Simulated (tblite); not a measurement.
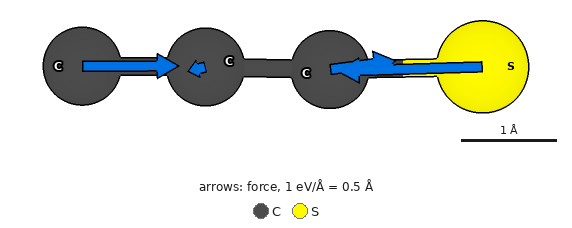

Starting geometry of C3S with the computed forces as blue arrows. The picture is a ball-and-stick view, seen face on.

Computed with GFN2-xTB geometry optimisation, gas phase in tblite 0.8.0. 

Q: Is this structure relaxed? If not, where do the atoms go?

A: It isn't relaxed: the largest force vector, on the S atom, is 3.08 eV/Å. The atoms end up moving mostly along the starting forces (cosine between the two patterns 0.86). The S atom moves most after the best rigid fit: 0.067 Å. Largest moves by element: S 0.067 Å, C 0.049 Å. Some distances before and after: C–S 1.608 → 1.542 Å, C–C 1.299 → 1.268 Å, C–C 1.311 → 1.292 Å. Bond angles that change, for instance: C–C–S 177.8° → 180.0°. Over 13 geometry steps the energy falls by 15.4 kJ/mol.

The GFN2-xTB geometry optimisation behind this (4 atoms in its input) took 0.03 s on one thread of Arm Neoverse V2, with a peak memory of 0.18 GiB. The host was shared with other jobs, which can slow a run.
